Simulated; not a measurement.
**Single-point calculation of BeAl2**

The run: single-point calculation of BeAl2 (Fd-3m, 6 atoms in the cell). Method and program: DFT PBE, scalar-relativistic, plane waves, PAW, no spin polarisation.

The structure was made by swapping elements on the sites of another compound; it need not be a known phase. It belongs to a series of runs on one base structure; here: cubic Laves (C15) type (Fd-3m, No. 227).

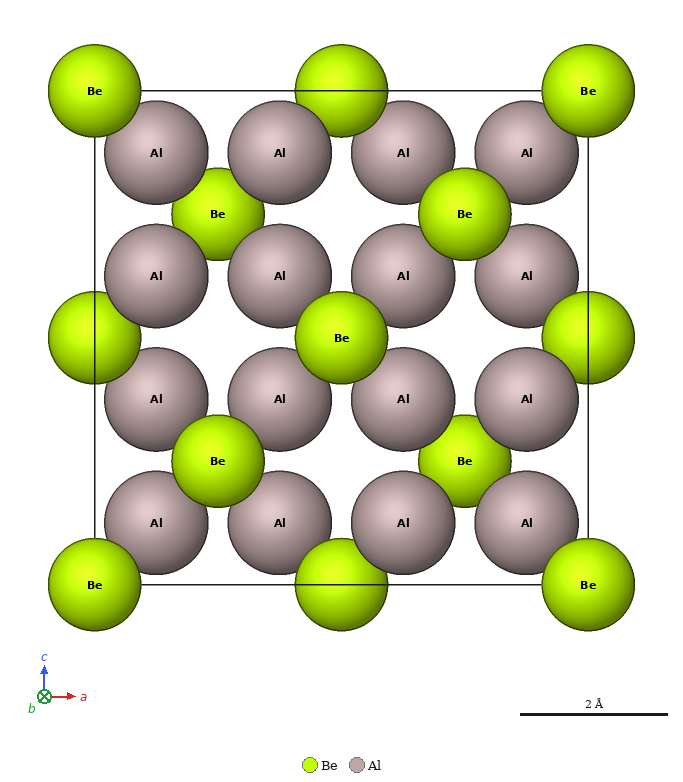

Figure 1. The structure as given in the input (spheres-only view of the cell 4 times as large as that of the calculation, set on its symmetry axes, along the b axis).

### The input
```yaml
crystal:
  lattice:
    - [0.0, 3.361405558, 3.361405558]
    - [3.361405558, 0.0, 3.361405558]
    - [3.361405558, 3.361405558, 0.0]
  atoms:
    - { symbol: Be, position: [0.0, 0.0, 0.0] }
    - { symbol: Be, position: [0.25, 0.25, 0.25] }
    - { symbol: Al, position: [0.625, 0.625, 0.625] }
    - { symbol: Al, position: [0.125, 0.625, 0.625] }
    - { symbol: Al, position: [0.625, 0.625, 0.125] }
    - { symbol: Al, position: [0.625, 0.125, 0.625] }
basis:
  ecutwfc: 420
kpoints:
  mp_grid: { grid: [6, 6, 6] }
hamiltonian:
  xc: pbe
scf:
  occupations: { method: gaussian, width: 0.1 }
  lower_state_search: "off"
output:
  forces: true
  stress: true
  eigenvalues: true
```

Run on 1 thread of AMD EPYC (Zen 5), 64 GiB of memory available, shared host.

Launch command:
```bash
dft run input.yaml --threads 1 --pin off --max-ram 2560MiB --backend cpu --events-out ev --progress --plain --runs-dir out
```

### Log
```
Engine: dft, x86_64-unknown-linux-gnu
Pseudopotentials: kind: paw
Pseudopotential: Be, paw, valence charge 2, recommended cutoff 420 eV (normal), Be.paw
Pseudopotential: Al, paw, valence charge 3, recommended cutoff 420 eV (normal), Al.paw
Functional definition: PBE
  parameter kappa = 0.804
  parameter beta = 0.06672455060314922
  exchange = pbe_x(kappa = kappa, mu = beta*pi^2/3)
  correlation = pbe_c(beta = beta)
Crystal: 6 atoms, lattice volume = 75.961 Å³
Basis set: ecut = 420 eV, 1459 PW (Γ), exchange–correlation on 64×64×64 points (8 copies of the dense FFT grid, shifted against one another)
Bands: 14, of which v1, the nominal top of the filled ones, is band 8 counted from 1 (7 counted from 0)
Symmetry: 48 space group operations
Space group: Fd-3m (ITA 227), of the structure as read, at distance tolerance 4.2e-5 Å
k-points: 16 of 216
Non-local potential: Be, projectors of the file, l = 0: 2, l = 1: 2, l = 2: 1
Non-local potential: Al, projectors of the file, l = 0: 2, l = 1: 2, l = 2: 1
PAW form: soft (Blöchl's): semilocal exchange-correlation on the pseudo side does not see the compensation charge
PAW one-centre angular grid: Be, 110 points (default); XC on 64 Gauss nodes
PAW one-centre angular grid: Al, 110 points (default); XC on 64 Gauss nodes
Initial density: superposition of atomic densities (neutral atoms: chi_scale 0, normalization atom), corrected by the library's trained network
Initial wavefunctions: pseudopotential atomic-orbital guess
Functional: x = pbe(κ = 0.804, μ = 0.2195149727645171), c = pbe(β = 0.06672455060314922)
SCF iter   1: F=—  HF=-2330.385329 eV  |F-HF|=—  |Δ(HF+E_count)|=         —  Δρ=3.87e-3  dr2=3.09e-2  ethr=1.77e-3  ⟨swp⟩=7.0  Hψ=1688  notcnv=0
preconditioner: auto → none  [insulator: Δε(μ)=0.360 eV  Ē_g=7.588 eV  σ=0.100 eV  W_gap=0.85  n_scr=14 (ndim 8)  ℏωp=17.0 eV  f_vac=0.000  D(μ)=1.55/eV (n_scr^D=14)  ε∞_Penn≈6.0]
SCF iter   2: F=—  HF=-2330.376728 eV  |F-HF|=—  |Δ(HF+E_count)|=   8.60e-3  Δρ=1.25e-3  dr2=2.78e-3  ethr=1.93e-4  ⟨swp⟩=2.3  Hψ=419  notcnv=0
SCF iter   3: F=—  HF=-2330.375908 eV  |F-HF|=—  |Δ(HF+E_count)|=   8.20e-4  Δρ=4.82e-4  dr2=1.41e-4  ethr=1.74e-5  ⟨swp⟩=2.2  Hψ=314  notcnv=0
SCF iter   4: F=—  HF=-2330.375912 eV  |F-HF|=—  |Δ(HF+E_count)|=   3.91e-6  Δρ=5.87e-5  dr2=1.17e-6  ethr=8.83e-7  ⟨swp⟩=2.5  Hψ=340  notcnv=0
SCF iter   5: F=—  HF=-2330.375851 eV  |F-HF|=—  |Δ(HF+E_count)|=   6.07e-5  Δρ=9.47e-6  dr2=8.58e-8  ethr=7.32e-9  ⟨swp⟩=2.4  Hψ=340  notcnv=0
SCF iter   6: F=-2330.375851 eV  HF=-2330.375851 eV  |F-HF|=6.01e-10  |Δ(HF+E_count)|=   3.15e-8  Δρ=1.45e-6  dr2=1.51e-9  ethr=5.36e-10  ⟨swp⟩=5.0  Hψ=1036  notcnv=0
SCF 1 converged in 6 iterations: F = -2330.375851 eV  dr2 = 1.51e-9
  greatest PAW one-centre occupation: 0.487 electrons in one spin orbital (limit 2), on the Al atom at site 5 (counted from 0), in its partial waves of l = 0
```

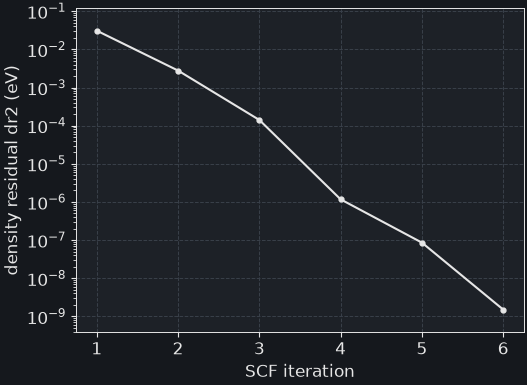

Figure 2. Convergence of the self-consistent field: density residual dr2 against the SCF iteration. The residual falls at every step.

```
SCF converged after 6 iterations
Free energy (F): -2330.375851 eV
Harris-Foulkes:  -2330.375851 eV  (|F-HF|=6.01e-10)
Internal energy: -2330.368085 eV  (E = F + TS)
E sigma→0 (E₀):  -2330.371968 eV
Entropy (-TS):   -0.007767 eV (-1.294 meV/atom)
Fermi energy:    8.682139 eV
--- Per-component energies (eV) ---
  E_band       = 62.559985
  E_kinetic    = 142.703141
  E_local      = 35.440846  (includes V_loc(G=0)·N_el)
  E_nonlocal   = 55.623220
  E_hartree    = 5.448530
  E_xc         = -202.227198
  E_vxc        = -162.130051  (∫ρ·V_xc dr)
  E_paw        = -1991.330045  (= ΣΔE_a)
  E_vpaw       = -19.974124  (= ΣTr[D̂ρ^β])
  E_aug_tail   = -0.000012  (compensation charges beyond the density's cutoff)
  E_ewald      = -376.026566
  E_smearing   = -0.007767  (= −TS)
  E_closure    = 0.000000  (closes the sum)
  Σ components = -2330.375851   (vs F -2330.375851, Δ=0.00e0)
--- Forces (eV/Å), atoms counted from 1 ---
  atom   1  Be     0.00000000     0.00000000    -0.00000000
  atom   2  Be     0.00000000     0.00000000    -0.00000000
  atom   3  Al     0.00000000    -0.00000000     0.00000000
  atom   4  Al     0.00000000    -0.00000000     0.00000000
  atom   5  Al     0.00000000    -0.00000000     0.00000000
  atom   6  Al     0.00000000    -0.00000000    -0.00000000
  max |Σ_I F_I| component: 6.94e-18 eV/Å
--- Stress (GPa, compression-positive) ---
       26.520418       0.000000       0.000000
       -0.000000      26.520418       0.000000
        0.000000      -0.000000      26.520418
  P = ⅓ Tr σ = 26.5204 GPa (265.204 kbar)
--- Band table (eV; the first three rows and the last of 16) ---
  k-point 0: bands = ["-3.3201", "3.5836", "5.5227", "5.5227", "5.5227", "6.7403", "6.7570", "6.7570", "6.7570", "8.9729", "8.9729", "8.9729", "9.2892", "9.2892"]
  k-point 1: bands = ["-3.0766", "2.7783", "4.1543", "5.1943", "5.1943", "7.0207", "7.3539", "7.3539", "7.5862", "7.5862", "8.5861", "9.3810", "11.3546", "11.3546"]
  k-point 2: bands = ["-2.3783", "0.9087", "3.6536", "5.0117", "5.0117", "6.0764", "6.0764", "7.1906", "9.0968", "9.2445", "9.2445", "12.5602", "13.4815", "13.4815"]
  k-point 15: bands = ["-0.3738", "-0.3738", "1.8582", "1.8582", "5.2010", "5.2010", "8.4209", "8.4209", "11.6829", "11.6829", "12.5016", "12.5016", "13.3758", "13.3758"]
```

### Results in brief

- outcome: converged
- space group (tolerance 0.01 Å): Fd-3m (227)
- electrons treated: 16
- free energy: −2330.3759 eV
- Fermi energy: 8.682 eV
- gap on the k-point mesh: none (metallic)
- pressure: 26.52 GPa
- largest force (length of the vector): under 0.001 eV/Å
- wall time: 0.55 s
- peak memory: 0.35 GiB

The cell is under a pressure of 27 GPa at this level, so it is not at its equilibrium volume.
